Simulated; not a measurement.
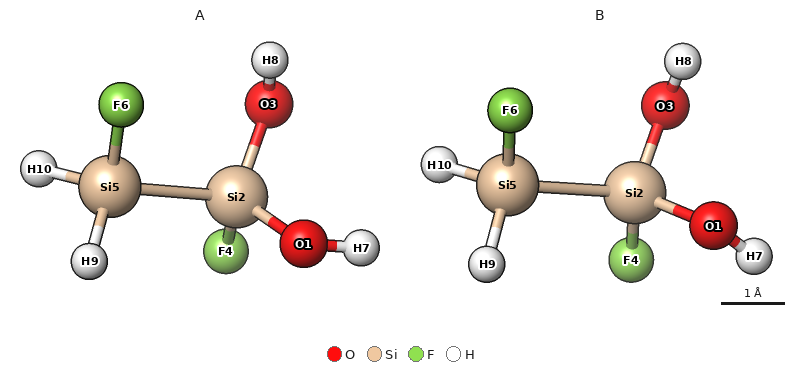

Two geometries of Si$_{2}$H$_{4}$O$_{2}$F$_{2}$ (coarse preliminary run), drawn at one scale. One is the start of a relaxation, the other its converged end. A ball-and-stick model, seen at a tilt.

Theory: RKS PBE-D4/def2-SVP. Settings: force threshold 0.03 eV/Å; at most 200 steps.

Which one is relaxed?

Structure A is the relaxed one. The start comes from a force field. O1 moves most after the best rigid fit: 0.33 Å. Largest moves by element: O 0.33 Å, F 0.28 Å, H 0.25 Å, Si 0.08 Å. Near-neighbour distances that change, for instance: Si2–O3 1.596 → 1.670 Å, Si5–H10 1.448 → 1.504 Å, Si2–F4 1.591 → 1.635 Å, O1–H7 0.941 → 0.975 Å. Among the angles between lasting bonds that change: O1–Si2–O3 105.2° → 113.8°, O1–Si2–Si5 112.7° → 106.9°, O3–Si2–F4 109.2° → 103.3°. Among other motions, groups turn about O1–Si2 by about 35°. The energy falls by 0.343 eV in 9 geometry steps. The largest force component goes from 2.6 to 0.014 eV/Å.

Run time: a run of the calculation behind this (10 atoms in its input) took 12 s on 4 threads of Arm Neoverse V2. Command: `dft run in.yaml --threads 4 --pin off --events-out ev --progress --plain --max-ram 10444MiB`. The host was shared with other jobs. The program was a development build.
